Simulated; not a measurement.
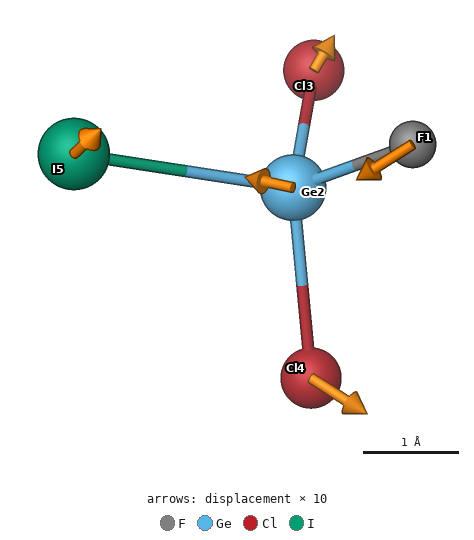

This is a relaxation of GeICl2F (coarse preliminary run). The starting structure is drawn; orange arrows show the displacements, magnified 10 times. The two geometries are superimposed by the best rigid fit.

Style: ball-and-stick. Shown at a tilt.

The start comes from a force field.

Theory: RKS PBE-D4/def2-SVP. Set-up: force threshold 0.03 eV/Å; at most 200 steps.

Question: Describe the change and its energy.

Answer: The largest moves after the best rigid fit, 0.076 Å, are those of F1 and Cl4. By element the largest moves are Cl 0.076 Å, F 0.075 Å, Ge 0.061 Å, I 0.055 Å. Some distances before and after: Ge2–Cl4 2.103 → 2.148 Å, Ge2–I5 2.540 → 2.498 Å, F1–Ge2 1.757 → 1.743 Å, Ge2–Cl3 2.141 → 2.148 Å. Bond angles that change, for instance: F1–Ge2–Cl4 111.6° → 106.9°, Cl3–Ge2–I5 109.4° → 112.1°, F1–Ge2–I5 111.1° → 108.9°. After 4 geometry steps the energy has fallen by 1.30 kcal/mol. The largest force component goes from 0.78 to 0.003 eV/Å.

Time and hardware: a run of the calculation behind this (5 atoms in its input) took 9 s of wall time on 2 threads of AMD EPYC 7R13. The command was `dft run in.yaml --threads 2 --pin off --events-out ev --progress --plain --max-ram 22528MiB --backend cpu`. The host was shared, so the time is rough. The program was a development build.
